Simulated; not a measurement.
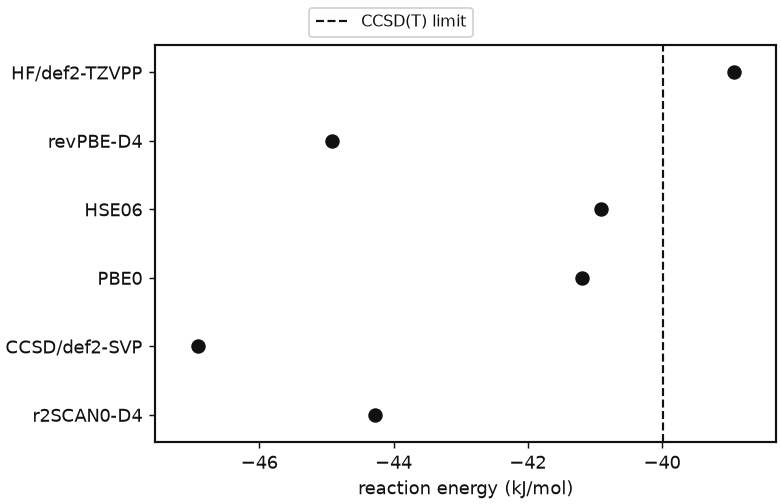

Electronic reaction energy of CH₅NOZn (C[O][Zn][NH2]) + CH₆BGa ([BH2][GaH][CH3]) → ZnBNH₄ ([BH2][Zn][NH2]) + C₂H₇GaO (C[O][GaH][CH3]) (SMILES in brackets) at several levels (functionals in def2-TZVPP unless a basis is named), isolated molecules at PBE0-D4 triple-zeta geometries, minima by their frequencies, no zero-point or thermal terms. The line is frozen-core CCSD(T) at the basis limit (MP2 extrapolated from triple and quadruple zeta, plus CCSD(T) less MP2 in a smaller set). Choice of cores on heavy atoms: Zn/Cu 3s3p. No dispersion term is added to HSE06 and PBE0. The distance of CCSD/def2-SVP to the limit includes basis error.

**What range do the values span, the line included?**

From −46.9 kJ/mol (CCSD/def2-SVP) to −38.9 kJ/mol (HF/def2-TZVPP).

**What do zero-point energy and temperature add?**

Zero-point change −0.3 kJ/mol; at 298.15 K and 1 bar the CCSD(T) limit plus thermal terms gives an enthalpy of reaction of −39.4 and a free energy of −39.1 kJ/mol (harmonic PBE0-D4 modes, ideal gas).

Caveats: no scalar relativity up to krypton; outer-core shells are correlated without core-valence functions, which makes the correlated values less sure; one conformer of each flexible molecule.
